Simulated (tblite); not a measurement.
## Geometry relaxation of C₄H₇NS₂Si (part 1 of 4)

The run: geometry relaxation of C₄H₇NS₂Si. Method and program: GFN2-xTB geometry optimisation, gas phase (tblite 0.8.0).

It belongs to a series of runs on one base structure; here: constitutional isomer.

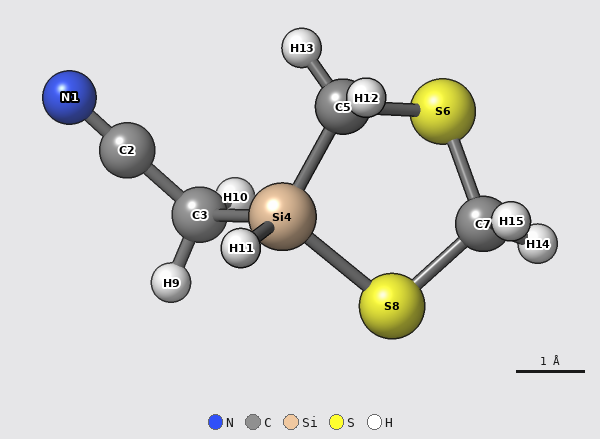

Fig. 1: The structure as given in the input (ball-and-stick view, seen at a tilt; atoms are numbered from 1 in the order of the input). Bond lengths as drawn: C–C 1.45 Å, C–H 1.09 to 1.10 Å, C–N 1.17 Å, C–S 1.81 to 1.83 Å, C–Si 1.86 to 1.87 Å, H–Si 1.47 Å and S–Si 2.15 Å.

Key numbers

- outcome: converged
- total energy: −632.5771 eV
- hardware: 1 CPU thread, shared host
- wall time: 1.2 s
- peak memory: 0.18 GiB

The input
```
{"job": {"kind": "relax", "xc": "GFN2-xTB", "basis": "xTB"}, "charge": 0, "multiplicity": 1}
N      3.714100     0.651500     0.789200
C      2.867100     0.112300     0.187100
C      1.813300    -0.574300    -0.538000
Si     0.264600     0.469000    -0.610200
C     -0.479300     0.764000     1.074100
S     -1.608000    -0.638100     1.396900
C     -2.474000    -0.666100    -0.204100
S     -1.286800    -0.660300    -1.574100
H      2.151300    -0.791600    -1.557900
H      1.588000    -1.536600    -0.062700
H      0.470300     1.724600    -1.353500
H     -1.067700     1.686400     1.089400
H      0.266700     0.823000     1.870300
H     -3.090500    -1.568800    -0.259200
H     -3.133700     0.212700    -0.269400
```

The first line tells a small driver script what to run in tblite; the rest is the geometry in Å.

Launched with:
```bash
OMP_NUM_THREADS=1 python <driver script> task.json out
```

The program's output
```
step      E/eV     max force
  0    -632.41905    3.342
  1    -632.26318    9.728
  2    -632.51498    0.652
  3    -632.52632    0.290
  4    -632.55020    0.439
  5    -632.55553    0.307
  6    -632.55993    0.146
  7    -632.56174    0.155
  8    -632.56336    0.134
  9    -632.56418    0.073
 10    -632.56467    0.044
 11    -632.56488    0.047
 12    -632.56505    0.044
 13    -632.56526    0.046
 14    -632.56555    0.045
 15    -632.56588    0.054
 16    -632.56619    0.050
 17    -632.56648    0.056
 18    -632.56679    0.067
 19    -632.56712    0.051
 20    -632.56739    0.038
 21    -632.56757    0.036
 22    -632.56771    0.044
 23    -632.56790    0.046
 24    -632.56812    0.049
 25    -632.56833    0.047
 26    -632.56847    0.028
 27    -632.56857    0.031
 28    -632.56867    0.035
 29    -632.56883    0.037
 30    -632.56906    0.041
 31    -632.56931    0.042
 32    -632.56955    0.039
 33    -632.56978    0.042
 34    -632.57002    0.049
 35    -632.57030    0.045
 36    -632.57058    0.044
 37    -632.57082    0.032
 38    -632.57102    0.040
 39    -632.57122    0.045
 40    -632.57145    0.041
 41    -632.57167    0.035
 42    -632.57185    0.031
 43    -632.57200    0.034
 44    -632.57216    0.038
 45    -632.57237    0.038
 46    -632.57259    0.026
 47    -632.57276    0.029
 48    -632.57288    0.030
 49    -632.57299    0.026
 50    -632.57313    0.028
 51    -632.57330    0.036
 52    -632.57349    0.045
 53    -632.57371    0.048
 54    -632.57395    0.045
 55    -632.57421    0.044
 56    -632.57445    0.043
 57    -632.57465    0.056
 58    -632.57481    0.037
 59    -632.57496    0.035
 60    -632.57513    0.037
 61    -632.57527    0.031
 62    -632.57537    0.025
 63    -632.57547    0.024
 64    -632.57557    0.021
 65    -632.57566    0.023
 66    -632.57573    0.023
 67    -632.57579    0.019
 68    -632.57587    0.022
 69    -632.57598    0.028
 70    -632.57612    0.030
 71    -632.57626    0.025
 72    -632.57637    0.024
 73    -632.57648    0.029
 74    -632.57658    0.029
 75    -632.57667    0.043
 76    -632.57678    0.027
 77    -632.57688    0.025
 78    -632.57696    0.036
 79    -632.57703    0.037
 80    -632.57709    0.023
 81    -632.57711    0.013
 82    -632.57712    0.011
 83    -632.57713    0.011
 84    -632.57714    0.007
```

Trajectory as extended XYZ (Å, eV, eV/Å), 54 of the 85 frames kept, from step=0 to step=84
```
15
Properties=species:S:1:pos:R:3:forces:R:3 step=0 energy=-632.41905
N     3.7141    0.6515    0.7892   -2.4600  -1.4600  -1.7280
C     2.8671    0.1123    0.1871    1.8450   0.8840   1.2750
C     1.8133   -0.5743   -0.5380    1.0690  -0.1780   0.2180
Si    0.2646    0.4690   -0.6102   -0.2590   0.6550  -0.9410
C    -0.4793    0.7640    1.0741   -0.4350   0.3200   0.5400
S    -1.6080   -0.6381    1.3969   -0.0990  -0.0830   0.2480
C    -2.4740   -0.6661   -0.2041   -0.1490   0.3720   0.3270
S    -1.2868   -0.6603   -1.5741   -0.0820  -0.1490  -0.3910
H     2.1513   -0.7916   -1.5579    0.0780   0.0680   0.1830
H     1.5880   -1.5366   -0.0627    0.2030   0.0950   0.0860
H     0.4703    1.7246   -1.3535   -0.0590  -0.1570   0.1300
H    -1.0677    1.6864    1.0894    0.0390  -0.1130   0.1160
H     0.2667    0.8230    1.8703   -0.2750  -0.1950  -0.0660
H    -3.0905   -1.5688   -0.2592    0.3030   0.1300   0.0600
H    -3.1337    0.2127   -0.2694    0.2810  -0.1910  -0.0560
15
Properties=species:S:1:pos:R:3:forces:R:3 step=2 energy=-632.51498
N     3.6969    0.6431    0.7774   -0.5130  -0.2220  -0.3360
C     2.8697    0.1073    0.1880    0.3430  -0.0690   0.1660
C     1.8351   -0.5760   -0.5324    0.0200  -0.0700  -0.0310
Si    0.2602    0.4811   -0.6283   -0.0460   0.0460  -0.2160
C    -0.4880    0.7696    1.0838   -0.1720  -0.0770  -0.0760
S    -1.6101   -0.6396    1.4021   -0.0790  -0.0010   0.1730
C    -2.4762   -0.6591   -0.1973    0.1460   0.0470   0.2060
S    -1.2887   -0.6633   -1.5821   -0.1100  -0.0830  -0.2180
H     2.1535   -0.7902   -1.5542    0.1840   0.0230   0.0680
H     1.5926   -1.5345   -0.0607    0.2030   0.0740   0.1020
H     0.4691    1.7223   -1.3513   -0.0120   0.1580  -0.0720
H    -1.0675    1.6849    1.0921   -0.1470   0.1390   0.1630
H     0.2611    0.8189    1.8693   -0.1540  -0.1560   0.0550
H    -3.0841   -1.5660   -0.2578    0.2470   0.1130   0.0720
H    -3.1282    0.2095   -0.2706    0.0890   0.0790  -0.0540
15
Properties=species:S:1:pos:R:3:forces:R:3 step=3 energy=-632.52632
N     3.6928    0.6421    0.7749   -0.2420  -0.0640  -0.1470
C     2.8703    0.1031    0.1873    0.1420  -0.1460   0.0340
C     1.8368   -0.5768   -0.5323   -0.0780  -0.0530  -0.0690
Si    0.2594    0.4823   -0.6323   -0.0440  -0.0070  -0.1450
C    -0.4909    0.7688    1.0832   -0.1370  -0.0330  -0.0770
S    -1.6113   -0.6397    1.4048   -0.0660   0.0120   0.1450
C    -2.4743   -0.6581   -0.1940    0.1450   0.0650   0.1410
S    -1.2904   -0.6647   -1.5856   -0.0940  -0.0560  -0.1520
H     2.1563   -0.7898   -1.5530    0.1840   0.0060   0.0370
H     1.5958   -1.5333   -0.0592    0.1750   0.0320   0.1040
H     0.4689    1.7244   -1.3522   -0.0100   0.1630  -0.0790
H    -1.0696    1.6868    1.0946   -0.1190   0.0850   0.1510
H     0.2586    0.8165    1.8700   -0.1650  -0.1490   0.0210
H    -3.0802   -1.5642   -0.2567    0.2090   0.0760   0.0750
H    -3.1267    0.2105   -0.2714    0.1000   0.0690  -0.0400
15
Properties=species:S:1:pos:R:3:forces:R:3 step=5 energy=-632.55553
N     3.6766    0.6413    0.7660    0.2230   0.1400   0.1580
C     2.8722    0.0803    0.1821   -0.2040  -0.0360  -0.1230
C     1.8346   -0.5819   -0.5375   -0.1150  -0.0190  -0.0700
Si    0.2534    0.4849   -0.6507   -0.0610  -0.0090   0.0460
C    -0.5064    0.7674    1.0778   -0.0080   0.0660  -0.0370
S    -1.6183   -0.6380    1.4201    0.0020   0.0820  -0.0210
C    -2.4605   -0.6500   -0.1796    0.0390   0.0290  -0.1040
S    -1.3000   -0.6704   -1.6015    0.0110   0.0500   0.0990
H     2.1758   -0.7895   -1.5493    0.1030  -0.0750  -0.0720
H     1.6142   -1.5307   -0.0481    0.0120  -0.1050   0.0410
H     0.4673    1.7399   -1.3594   -0.0290   0.0320  -0.0170
H    -1.0814    1.6940    1.1106   -0.0260  -0.0810   0.0670
H     0.2400    0.8001    1.8712   -0.1160  -0.0830  -0.0690
H    -3.0576   -1.5561   -0.2483    0.0490  -0.0310   0.0780
H    -3.1145    0.2168   -0.2754    0.1200   0.0410   0.0240
15
Properties=species:S:1:pos:R:3:forces:R:3 step=6 energy=-632.55993
N     3.6750    0.6425    0.7654    0.0190  -0.0210   0.0050
C     2.8713    0.0769    0.1806   -0.0710   0.1280  -0.0030
C     1.8305   -0.5839   -0.5409    0.0230  -0.0330  -0.0130
Si    0.2501    0.4854   -0.6537   -0.0140   0.0390   0.0360
C    -0.5103    0.7688    1.0753   -0.0080   0.0210  -0.0300
S    -1.6199   -0.6352    1.4231    0.0030   0.0680  -0.0580
C    -2.4561   -0.6475   -0.1792    0.0020  -0.0110  -0.0740
S    -1.3019   -0.6703   -1.6023    0.0370   0.0410   0.0740
H     2.1835   -0.7918   -1.5506    0.0370  -0.0750  -0.0280
H     1.6189   -1.5332   -0.0442   -0.0170  -0.0600  -0.0180
H     0.4661    1.7445   -1.3616   -0.0390  -0.0260   0.0150
H    -1.0851    1.6935    1.1164   -0.0370  -0.0370   0.0380
H     0.2322    0.7937    1.8695   -0.0350  -0.0510  -0.0300
H    -3.0507   -1.5550   -0.2440    0.0120  -0.0310   0.0610
H    -3.1081    0.2196   -0.2756    0.0870   0.0490   0.0240
15
Properties=species:S:1:pos:R:3:forces:R:3 step=8 energy=-632.56336
N     3.6749    0.6420    0.7653   -0.0950  -0.0660  -0.0670
C     2.8666    0.0821    0.1794    0.0090   0.1040   0.0340
C     1.8292   -0.5868   -0.5437    0.0580  -0.0100   0.0140
Si    0.2482    0.4874   -0.6534    0.0700   0.0100  -0.0010
C    -0.5130    0.7706    1.0722   -0.0140  -0.0070   0.0050
S    -1.6208   -0.6300    1.4216   -0.0130  -0.0080  -0.0290
C    -2.4534   -0.6467   -0.1827   -0.0140  -0.0120   0.0220
S    -1.3007   -0.6681   -1.5992    0.0430  -0.0060  -0.0290
H     2.1901   -0.7975   -1.5526   -0.0120  -0.0480   0.0370
H     1.6207   -1.5377   -0.0433   -0.0090   0.0170  -0.0520
H     0.4630    1.7458   -1.3621   -0.0340  -0.0200   0.0150
H    -1.0897    1.6916    1.1220   -0.0410   0.0320   0.0140
H     0.2260    0.7871    1.8670    0.0330  -0.0180   0.0150
H    -3.0460   -1.5561   -0.2380   -0.0110  -0.0060   0.0230
H    -3.0994    0.2243   -0.2745    0.0300   0.0390  -0.0010
15
Properties=species:S:1:pos:R:3:forces:R:3 step=10 energy=-632.56467
N     3.6735    0.6408    0.7644   -0.0130   0.0280   0.0040
C     2.8621    0.0878    0.1784   -0.0090  -0.0160  -0.0130
C     1.8308   -0.5882   -0.5444   -0.0100   0.0100  -0.0060
Si    0.2511    0.4883   -0.6526    0.0250  -0.0220   0.0030
C    -0.5145    0.7716    1.0715   -0.0010   0.0060   0.0210
S    -1.6217   -0.6285    1.4194    0.0000  -0.0360   0.0110
C    -2.4531   -0.6468   -0.1836    0.0040   0.0070   0.0170
S    -1.2977   -0.6674   -1.5989    0.0230  -0.0210  -0.0310
H     2.1921   -0.8027   -1.5517   -0.0020  -0.0290   0.0180
H     1.6207   -1.5390   -0.0457   -0.0010   0.0160  -0.0200
H     0.4599    1.7454   -1.3615   -0.0190   0.0100   0.0000
H    -1.0934    1.6920    1.1249   -0.0080   0.0160   0.0040
H     0.2252    0.7836    1.8665    0.0190   0.0000   0.0110
H    -3.0452   -1.5570   -0.2343   -0.0170   0.0170  -0.0020
H    -3.0942    0.2282   -0.2741    0.0100   0.0130  -0.0160
15
Properties=species:S:1:pos:R:3:forces:R:3 step=11 energy=-632.56488
N     3.6727    0.6411    0.7641    0.0040   0.0440   0.0170
C     2.8612    0.0886    0.1781   -0.0080  -0.0280  -0.0160
C     1.8310   -0.5882   -0.5446   -0.0170   0.0080  -0.0100
Si    0.2523    0.4880   -0.6525   -0.0080  -0.0130   0.0080
C    -0.5149    0.7718    1.0719    0.0040   0.0050   0.0170
S    -1.6219   -0.6291    1.4193    0.0090  -0.0260   0.0120
C    -2.4530   -0.6466   -0.1833    0.0110   0.0080  -0.0020
S    -1.2966   -0.6679   -1.5997    0.0130  -0.0190  -0.0090
H     2.1924   -0.8043   -1.5511    0.0040  -0.0240   0.0020
H     1.6206   -1.5388   -0.0466   -0.0040   0.0040  -0.0050
H     0.4589    1.7455   -1.3614   -0.0160   0.0090   0.0000
H    -1.0942    1.6925    1.1255    0.0050   0.0010   0.0030
H     0.2255    0.7830    1.8667    0.0080   0.0040   0.0050
H    -3.0454   -1.5568   -0.2338   -0.0170   0.0220  -0.0060
H    -3.0931    0.2292   -0.2744    0.0120   0.0060  -0.0150
15
Properties=species:S:1:pos:R:3:forces:R:3 step=13 energy=-632.56526
N     3.6703    0.6435    0.7639   -0.0130   0.0270   0.0030
C     2.8606    0.0886    0.1773    0.0150  -0.0040   0.0030
C     1.8307   -0.5880   -0.5455    0.0020  -0.0080  -0.0050
Si    0.2530    0.4872   -0.6521   -0.0420   0.0170   0.0070
C    -0.5153    0.7722    1.0734    0.0070  -0.0120   0.0020
S    -1.6215   -0.6313    1.4197    0.0200   0.0060  -0.0060
C    -2.4519   -0.6460   -0.1830    0.0150   0.0010  -0.0230
S    -1.2944   -0.6698   -1.6012   -0.0050  -0.0150   0.0290
H     2.1931   -0.8081   -1.5502    0.0050  -0.0100  -0.0200
H     1.6204   -1.5383   -0.0482   -0.0120  -0.0110   0.0160
H     0.4564    1.7462   -1.3611   -0.0140  -0.0040   0.0080
H    -1.0953    1.6933    1.1268    0.0170  -0.0220   0.0060
H     0.2264    0.7822    1.8674   -0.0040   0.0100   0.0010
H    -3.0466   -1.5548   -0.2333   -0.0120   0.0240  -0.0110
H    -3.0903    0.2311   -0.2758    0.0210   0.0010  -0.0090
15
Properties=species:S:1:pos:R:3:forces:R:3 step=14 energy=-632.56555
N     3.6680    0.6464    0.7638   -0.0330   0.0050  -0.0150
C     2.8604    0.0886    0.1767    0.0260   0.0180   0.0150
C     1.8304   -0.5880   -0.5464    0.0170  -0.0180   0.0020
Si    0.2525    0.4870   -0.6514   -0.0360   0.0260   0.0010
C    -0.5154    0.7722    1.0747    0.0100  -0.0220  -0.0090
S    -1.6205   -0.6331    1.4199    0.0180   0.0220  -0.0180
C    -2.4506   -0.6454   -0.1834    0.0120  -0.0030  -0.0220
S    -1.2926   -0.6718   -1.6017   -0.0140  -0.0150   0.0400
H     2.1939   -0.8118   -1.5500   -0.0010   0.0050  -0.0240
H     1.6198   -1.5382   -0.0490   -0.0150  -0.0130   0.0260
H     0.4537    1.7466   -1.3607   -0.0130  -0.0100   0.0120
H    -1.0957    1.6933    1.1280    0.0190  -0.0300   0.0090
H     0.2271    0.7819    1.8680   -0.0070   0.0120   0.0020
H    -3.0481   -1.5524   -0.2332   -0.0090   0.0200  -0.0150
H    -3.0874    0.2329   -0.2773    0.0260   0.0020  -0.0030
15
Properties=species:S:1:pos:R:3:forces:R:3 step=16 energy=-632.56619
N     3.6617    0.6543    0.7636   -0.0390  -0.0150  -0.0280
C     2.8599    0.0891    0.1751    0.0060   0.0280   0.0110
C     1.8304   -0.5891   -0.5484    0.0190  -0.0230   0.0100
Si    0.2504    0.4872   -0.6497    0.0240   0.0010  -0.0180
C    -0.5148    0.7711    1.0774    0.0160  -0.0230  -0.0220
S    -1.6175   -0.6363    1.4191   -0.0040   0.0210  -0.0190
C    -2.4471   -0.6442   -0.1854   -0.0050  -0.0030   0.0050
S    -1.2887   -0.6778   -1.6006   -0.0090  -0.0190   0.0220
H     2.1954   -0.8200   -1.5505   -0.0170   0.0350  -0.0090
H     1.6173   -1.5385   -0.0498   -0.0110   0.0000   0.0340
H     0.4466    1.7471   -1.3589   -0.0080  -0.0020   0.0080
H    -1.0956    1.6915    1.1315    0.0110  -0.0260   0.0110
H     0.2285    0.7817    1.8697   -0.0050   0.0060   0.0060
H    -3.0523   -1.5458   -0.2339   -0.0030   0.0040  -0.0180
H    -3.0786    0.2374   -0.2810    0.0240   0.0150   0.0070
15
Properties=species:S:1:pos:R:3:forces:R:3 step=17 energy=-632.56648
N     3.6586    0.6578    0.7632   -0.0190  -0.0050  -0.0150
C     2.8594    0.0897    0.1744   -0.0180   0.0130  -0.0050
C     1.8308   -0.5900   -0.5490    0.0030  -0.0160   0.0100
Si    0.2499    0.4873   -0.6493    0.0470  -0.0220  -0.0220
C    -0.5140    0.7700    1.0781    0.0190  -0.0130  -0.0190
S    -1.6162   -0.6370    1.4182   -0.0150   0.0050  -0.0040
C    -2.4458   -0.6437   -0.1863   -0.0120   0.0020   0.0170
S    -1.2873   -0.6808   -1.5994    0.0050  -0.0190   0.0010
H     2.1955   -0.8225   -1.5512   -0.0210   0.0400   0.0020
H     1.6159   -1.5387   -0.0491   -0.0030   0.0070   0.0300
H     0.4434    1.7473   -1.3579   -0.0050   0.0080   0.0010
H    -1.0951    1.6899    1.1332    0.0050  -0.0170   0.0060
H     0.2290    0.7820    1.8705   -0.0010  -0.0020   0.0050
H    -3.0543   -1.5428   -0.2348   -0.0030  -0.0030  -0.0150
H    -3.0743    0.2397   -0.2824    0.0180   0.0230   0.0090
```

Hardware: one thread of Arm Neoverse N1. The machine was shared with other jobs.
